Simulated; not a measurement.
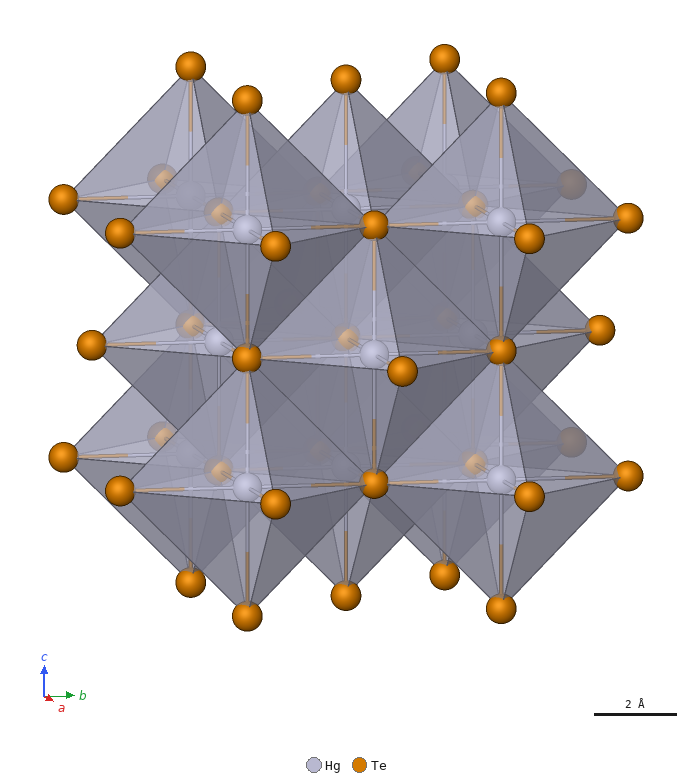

The structure as given in the input (polyhedral view of the cell 4 times as large as that of the calculation, set on its symmetry axes, seen slightly off an axis; polyhedra are completed across the faces of the cell).

# Single-point calculation, with input and output: HgTe

System: HgTe (2 atoms in the cell).
Method: DFT HSE06, scalar-relativistic, plane waves, PAW, no spin polarisation (unnamed code).

### Input
```yaml
crystal:
  lattice:
    - [0.0, 3.1725333889, 3.1725333889]
    - [3.1725333889, 0.0, 3.1725333889]
    - [3.1725333889, 3.1725333889, 0.0]
  atoms:
    - { symbol: Hg, position: [0.0, 0.0, 0.0] }
    - { symbol: Te, position: [0.5, 0.5, 0.5] }
basis:
  ecutwfc: 420
kpoints:
  mp_grid: { grid: [6, 6, 6] }
hamiltonian:
  xc: hse06
scf:
  occupations: { method: gaussian, width: 0.05 }
output:
  forces: true
  stress: true
  eigenvalues: true
```

Launch command:
```bash
dft run input.yaml --threads 4 --pin off --max-ram 12288MiB --backend cpu --events-out ev --progress --plain --runs-dir out
```

### What the program printed
```
Warning: output.stress: scf.convergence.dr2_threshold = 1e-7 eV (the SCF's general default) is looser than the 2e-10 eV advised for a printed stress (1e-10 eV for each atom of the cell: 2). What an SCF threshold leaves in a stress goes as its square root, and in the free energy as the threshold itself, and one threshold admits the most on a small cell: of the crystals measured, under no hybrid functional and no lock of the moments, on runs that ended without the residual-converged pass, on stresses that held no estimate of that error, the worst erred by over 100 MPa in a component at 1e-7 eV an atom and by under 5 at 1e-10. Set scf.convergence.dr2_threshold to 2e-10 eV or tighter. The threshold is an SCF's pass mark: one that does not reach it within its budget of iterations ends unconverged, or closes short of it on a stop that the run arms, and scf.convergence.dr2_threshold's page says what that costs each kind of run
Warning: output.stress: scf.exx.energy_threshold = 1e-6 eV is looser than the 2e-8 eV advised for a stress under a hybrid functional (1e-8 eV for each atom of the cell: 2). Every SCF of the exchange loop can meet its threshold on dr2 while the loop round them stops early: no threshold on dr2 bounds what that leaves in the stress. Set scf.exx.energy_threshold to 2e-8 eV or tighter. The threshold is the loop's pass mark: a loop that does not reach it within its budget of cycles ends unconverged, and scf.exx.energy_threshold's page has the law
Engine: dft, x86_64-unknown-linux-gnu
Pseudopotentials: kind: paw
Pseudopotential: Hg, paw, valence charge 20, recommended cutoff 420 eV (normal), Hg.paw
Pseudopotential: Te, paw, valence charge 16, recommended cutoff 420 eV (normal), Te.paw
Functional definition: HSE06
  parameter a = 0.25
  parameter omega = 0.11/bohr
  exchange = pbe_x - a*pbe_x_sr(omega) + a*exact_x_sr(omega)
  correlation = pbe_c
Crystal: 2 atoms, lattice volume = 63.863 Å³
Basis set: ecut = 420 eV, 1243 PW (Γ), exchange–correlation on 60×60×60 points (8 copies of the dense FFT grid, shifted against one another)
Bands: 22, of which v1, the nominal top of the filled ones, is band 18 counted from 1 (17 counted from 0)
Symmetry: 48 space group operations
Space group: Fm-3m (ITA 225), of the structure as read, at distance tolerance 4.0e-5 Å
k-points: 16 of 216
Non-local potential: Hg, projectors of the file, l = 0: 3, l = 1: 2, l = 2: 2, l = 3: 1
Non-local potential: Te, projectors of the file, l = 0: 2, l = 1: 2, l = 2: 2, l = 3: 2
PAW form: soft (Blöchl's): semilocal exchange-correlation on the pseudo side does not see the compensation charge
PAW frozen core: Hg, regenerated for the run's functional, and the local potential with it (the file was generated under x = pbe(κ = 0.804, μ = 0.2195149727645171), c = pbe(β = 0.06672455060314922))
PAW frozen core: Te, regenerated for the run's functional, and the local potential with it (the file was generated under x = pbe(κ = 0.804, μ = 0.2195149727645171), c = pbe(β = 0.06672455060314922))
PAW one-centre angular grid: Hg, 590 points (default); XC on 64 Gauss nodes
PAW one-centre angular grid: Te, 590 points (default); XC on 64 Gauss nodes
Initial density: superposition of atomic densities (neutral atoms: chi_scale 0, normalization atom), corrected by the library's trained network
Initial wavefunctions: pseudopotential atomic-orbital guess
Functional: x = pbe(κ = 0.804, μ = 0.2195149727645171), c = pbe(β = 0.06672455060314922), warm-up for x = pbe(κ = 0.804, μ = 0.2195149727645171) + 0.25 (exact − pbe) at short range (hse, ω = 0.20786987370883472 Å⁻¹), c = pbe(β = 0.06672455060314922); HSE06 as pw.x's `hse` composes it (authors' and Libxc's form: `xc: wpbeh`)
SCF iter   1: F=—  HF=-20793.409446 eV  |F-HF|=—  |Δ(HF+E_count)|=         —  Δρ=2.88e-3  dr2=4.88e-3  ethr=1.77e-3  ⟨swp⟩=7.8  Hψ=1441  notcnv=0
preconditioner: auto → none  [insulator: Δε(μ)=0.100 eV  Ē_g=9.880 eV  σ=0.050 eV  W_gap=0.59  n_scr=14 (ndim 8)  ℏωp=19.7 eV  f_vac=0.047  D(μ)=2.71/eV (n_scr^D=14)]
iter 2 solved again at ethr=5.80e-7 eV; its pass at ethr=1.36e-5 eV (dr2=2.09e-4 eV) is discarded
SCF iter   2: F=—  HF=-20793.408136 eV  |F-HF|=—  |Δ(HF+E_count)|=   1.31e-3  Δρ=4.41e-4  dr2=2.03e-4  ethr=5.80e-7  ⟨swp⟩=3.1  Hψ=1613  notcnv=0  defer=1
SCF iter   3: F=—  HF=-20793.408146 eV  |F-HF|=—  |Δ(HF+E_count)|=   9.45e-6  Δρ=2.02e-4  dr2=2.20e-5  ethr=5.64e-7  ⟨swp⟩=3.1  Hψ=778  notcnv=0  defer=1
SCF iter   4: F=—  HF=-20793.408160 eV  |F-HF|=—  |Δ(HF+E_count)|=   1.40e-5  Δρ=7.80e-5  dr2=2.73e-6  ethr=6.11e-8  ⟨swp⟩=3.1  Hψ=782  notcnv=0  defer=1
SCF iter   5: F=—  HF=-20793.408168 eV  |F-HF|=—  |Δ(HF+E_count)|=   8.32e-6  Δρ=2.97e-5  dr2=4.05e-7  ethr=7.59e-9  ⟨swp⟩=3.0  Hψ=791  notcnv=0
SCF iter   6: F=—  HF=-20793.408170 eV  |F-HF|=—  |Δ(HF+E_count)|=   1.72e-6  Δρ=5.54e-6  dr2=1.39e-8  ethr=1.12e-9  ⟨swp⟩=3.1  Hψ=783  notcnv=0
SCF iter   7: F=-20793.408170 eV  HF=-20793.408170 eV  |F-HF|=3.75e-10  |Δ(HF+E_count)|=   5.49e-8  Δρ=4.78e-7  dr2=1.37e-10  ethr=3.86e-11  ⟨swp⟩=3.7  Hψ=916  notcnv=0
SCF 1 converged in 7 iterations: F = -20793.408170 eV  dr2 = 1.37e-10
  greatest PAW one-centre occupation: 1.000 electrons in one spin orbital (limit 2), on the Hg atom at site 0 (counted from 0), in its partial waves of l = 0
Initial density: handed on by an earlier stage of this run
Initial wavefunctions: those handed on with the density
Functional: x = pbe(κ = 0.804, μ = 0.2195149727645171) + 0.25 (exact − pbe) at short range (hse, ω = 0.20786987370883472 Å⁻¹), c = pbe(β = 0.06672455060314922); HSE06 as pw.x's `hse` composes it (authors' and Libxc's form: `xc: wpbeh`)
Exchange kernel: α = 0.2500, screened, ω = 0.2079 Å⁻¹, Wigner–Seitz truncation, v(0) = 1046.8860 eV·Å³, q-mesh 6×6×6, nearest image of the exchange supercell L = 26.92 Å, pair-density grid 18×18×18, without the augmentation charges, whose exchange is taken in its separable form by FFT convolution over the k-point mesh (sized by the pseudopotential files, 25×25×25 at the most), smooth part of the exact exchange by density-matrix convolution
Frozen-core exchange: fock
iter 1 solved again at ethr=5.40e-5 eV; its pass at ethr=1.00e-1 eV (dr2=1.94e-2 eV) is discarded
SCF iter   1: F=—  HF=-20800.994446 eV  |F-HF|=—  |Δ(HF+E_count)|=         —  Δρ=7.08e-3  dr2=2.10e-2  ethr=5.40e-5  ⟨swp⟩=4.4  Hψ=1717  notcnv=0
preconditioner: auto → none  [insulator: Δε(μ)=0.103 eV  Ē_g=11.468 eV  σ=0.050 eV  W_gap=0.58  n_scr=14 (ndim 8)  ℏωp=19.7 eV  f_vac=0.045  D(μ)=2.55/eV (n_scr^D=14)]
SCF iter   2: F=—  HF=-20800.988223 eV  |F-HF|=—  |Δ(HF+E_count)|=   6.22e-3  Δρ=2.95e-3  dr2=3.34e-3  ethr=5.31e-5  ⟨swp⟩=3.0  Hψ=830  notcnv=0
SCF iter   3: F=—  HF=-20800.996063 eV  |F-HF|=—  |Δ(HF+E_count)|=   7.84e-3  Δρ=2.07e-3  dr2=1.11e-3  ethr=6.60e-6  ⟨swp⟩=3.1  Hψ=822  notcnv=0
SCF iter   4: F=—  HF=-20800.995841 eV  |F-HF|=—  |Δ(HF+E_count)|=   2.22e-4  Δρ=7.56e-4  dr2=1.51e-4  ethr=2.89e-6  ⟨swp⟩=2.1  Hψ=651  notcnv=0
SCF iter   5: F=—  HF=-20800.995999 eV  |F-HF|=—  |Δ(HF+E_count)|=   1.57e-4  Δρ=1.79e-4  dr2=1.44e-5  ethr=3.69e-7  ⟨swp⟩=3.0  Hψ=733  notcnv=0
SCF iter   6: F=-20800.995995 eV  HF=-20800.995995 eV  |F-HF|=3.99e-8  |Δ(HF+E_count)|=   3.37e-6  Δρ=2.48e-5  dr2=2.18e-6  ethr=3.42e-8  ⟨swp⟩=3.2  Hψ=903  notcnv=0
SCF 2 stopped early in 6 iterations: F = -20800.995995 eV  dr2 = 2.18e-6
  greatest PAW one-centre occupation: 1.001 electrons in one spin orbital (limit 2), on the Hg atom at site 0 (counted from 0), in its partial waves of l = 0
hybrid outer 1: dexx = +9.813e-3 eV, tail = 7.03e-5 eV
Exchange kernel: α = 0.2500, screened, ω = 0.2079 Å⁻¹, Wigner–Seitz truncation, v(0) = 1046.8860 eV·Å³, q-mesh 6×6×6, nearest image of the exchange supercell L = 26.92 Å, pair-density grid 18×18×18, without the augmentation charges, whose exchange is taken in its separable form by FFT convolution over the k-point mesh (sized by the pseudopotential files, 25×25×25 at the most), smooth part of the exact exchange by density-matrix convolution
Frozen-core exchange: fock
SCF iter   1: F=—  HF=-20800.996072 eV  |F-HF|=—  |Δ(HF+E_count)|=         —  Δρ=5.48e-5  dr2=1.35e-6  ethr=9.77e-7  ⟨swp⟩=3.9  Hψ=795  notcnv=0
preconditioner: auto → none  [insulator: Δε(μ)=0.105 eV  Ē_g=11.404 eV  σ=0.050 eV  W_gap=0.58  n_scr=14 (ndim 8)  ℏωp=19.7 eV  f_vac=0.043  D(μ)=2.56/eV (n_scr^D=14)]
SCF iter   2: F=—  HF=-20800.996072 eV  |F-HF|=—  |Δ(HF+E_count)|=   4.31e-7  Δρ=1.79e-5  dr2=1.07e-7  ethr=3.58e-9  ⟨swp⟩=3.2  Hψ=894  notcnv=0
SCF iter   3: F=—  HF=-20800.996072 eV  |F-HF|=—  |Δ(HF+E_count)|=   1.74e-7  Δρ=4.15e-6  dr2=1.80e-8  ethr=2.16e-10  ⟨swp⟩=3.4  Hψ=864  notcnv=0
SCF iter   4: F=-20800.996072 eV  HF=-20800.996072 eV  |F-HF|=5.46e-11  |Δ(HF+E_count)|=   4.64e-9  Δρ=8.50e-7  dr2=5.48e-10  ethr=3.95e-11  ⟨swp⟩=3.1  Hψ=763  notcnv=0
SCF 3 converged in 4 iterations: F = -20800.996072 eV  dr2 = 5.48e-10
  Residual-converged pass: ⟨swp⟩=3.0  Hψ=790  notcnv=0  max |occ|·‖R‖ = 2.0e-6 eV (tolerance 2.4e-6 eV)  dr2=5.53e-10  dr2_onsite=1.08e-10  max |Δocc| = 4.7e-13
```

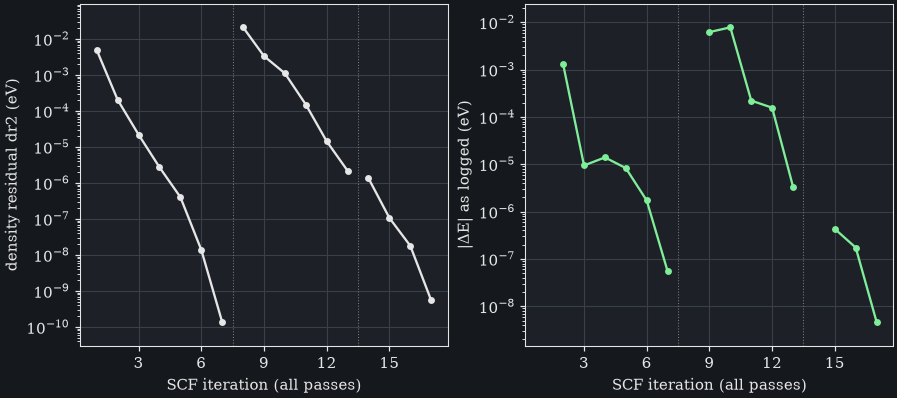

Convergence of the self-consistent field: density residual dr2 and size of the energy change against the SCF iteration. The run starts with a semilocal functional; after that each stretch between dotted lines is one SCF of the hybrid functional between two exact rebuilds of the exchange operator by the outer loop. Early passes are stopped at a loose threshold. The passes take 7, 6 and 4 iterations.

```
hybrid outer 2: dexx = +3.836e-7 eV, tail = 2.06e-8 eV, Δε = 2.39e-3 eV (about 6.14e-5 eV left of the loop's levels)
hybrid SCF converged: 2 outer / 10 inner (+7 warm-up), last move |dexx| = 3.84e-7 eV, tail = 2.06e-8 eV
Stability not checked: this state was not tested for a lower state beside it, because the functional holds exact exchange (a hybrid, or Hartree-Fock), whose exchange loop this test does not read (fock_operator; see scf.lower_state_search)
Free energy (F): -20800.996072 eV
Frozen-core exchange: fock
Harris-Foulkes:  -20800.996072 eV  (|F-HF|=5.46e-11)
Internal energy: -20800.992872 eV  (E = F + TS)
E sigma→0 (E₀):  -20800.994472 eV
Entropy (-TS):   -0.003200 eV (-1.600 meV/atom)
Fermi energy:    8.809918 eV
--- Per-component energies (eV) ---
  E_band       = -822.671501
  E_kinetic    = 780.154631
  E_local      = -4269.811051  (includes V_loc(G=0)·N_el)
  E_nonlocal   = -236.349845
  E_hartree    = 2088.552218
  E_xc         = -274.254084
  E_vxc        = -289.172575  (∫ρ·V_xc dr)
  E_exx        = -122.284261  (= α·E_x^exact, valence–valence)
  E_paw        = -14560.768938  (= ΣΔE_a)
  E_vpaw       = -740.029580  (= ΣTr[D̂ρ^β])
  E_aug_tail   = 0.000671  (compensation charges beyond the density's cutoff)
  E_ewald      = -4204.219411
  E_core_change = -2.012802  (= ΣΔE_core)
  E_smearing   = -0.003200  (= −TS)
  E_closure    = -0.000001  (closes the sum)
  Σ components = -20800.996072   (vs F -20800.996072, Δ=-3.64e-12)
--- Forces (eV/Å), atoms counted from 1 ---
  atom   1  Hg    -0.00000000     0.00000000     0.00000000
  atom   2  Te     0.00000000    -0.00000000    -0.00000000
  max |Σ_I F_I| component: 1.41e-30 eV/Å
--- Stress (GPa, compression-positive) ---
       -5.213573      -0.000000       0.000000
        0.000000      -5.213573       0.000000
        0.000000       0.000000      -5.213573
  P = ⅓ Tr σ = -5.2136 GPa (-52.136 kbar)
--- Band table (eV; the first three rows and the last of 16) ---
  k-point 0: bands = ["-110.4376", "-57.6228", "-57.6228", "-57.6228", "-30.1732", "-30.1732", "-30.1704", "-30.1704", "-30.1704", "-3.6685", "1.2658", "1.2658", "1.3159", "1.3159", "1.3159", "7.8659", "8.1684", "8.1684", "8.1684", "17.1006", "17.1006", "17.1006"]
  k-point 1: bands = ["-110.4376", "-57.6228", "-57.6228", "-57.6227", "-30.1732", "-30.1732", "-30.1703", "-30.1703", "-30.1703", "-3.4591", "1.2046", "1.2046", "1.2983", "1.3420", "1.3420", "5.7300", "8.3359", "8.3359", "10.1786", "15.0545", "15.7092", "15.7092"]
  k-point 2: bands = ["-110.4376", "-57.6228", "-57.6228", "-57.6225", "-30.1732", "-30.1732", "-30.1701", "-30.1700", "-30.1700", "-2.9558", "1.0810", "1.0810", "1.2205", "1.4022", "1.4022", "3.9217", "8.7124", "8.7124", "11.5777", "13.4007", "14.1454", "14.1454"]
  k-point 15: bands = ["-110.4376", "-57.6226", "-57.6223", "-57.6222", "-30.1734", "-30.1729", "-30.1703", "-30.1698", "-30.1696", "-2.6999", "1.1910", "1.2686", "1.3941", "1.4855", "1.8789", "4.9239", "5.3056", "6.2243", "9.6616", "15.2141", "15.2740", "17.2319"]
```

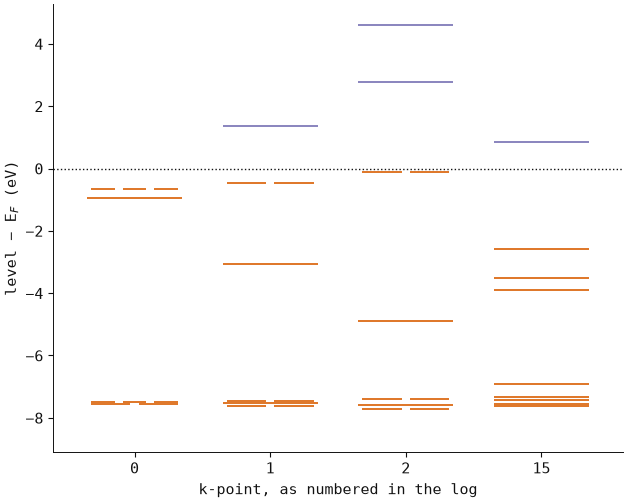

Kohn–Sham levels near the Fermi level (dotted) at the few k-points that the log prints; levels within 0.02 eV of each other stand side by side. The system is metallic on the full mesh.

### Key numbers

| quantity | value |
| --- | --- |
| outcome | converged |
| space group (tolerance 0.01 Å) | Fm-3m (225) |
| electrons treated | 36 |
| free energy | −20800.9961 eV |
| Fermi energy | 8.810 eV |
| gap on the k-point mesh | none (metallic) |
| pressure | −5.21 GPa |
| largest force (length of the vector) | under 0.001 eV/Å |
| hardware | 4 threads of Intel Xeon @ 2.90GHz (Ice Lake), 32 GiB of memory available, shared host |
| wall time | 18 s (CPU time 64 s) |
| peak memory | 2.1 GiB |

The program warns: the exchange loop's threshold is looser than advised for the stress; the SCF threshold is looser than advised for the printed stress. Spin–orbit coupling is left out, which matters for Hg. The cell is under a tension of 5.2 GPa at this level, so it is not at its equilibrium volume.
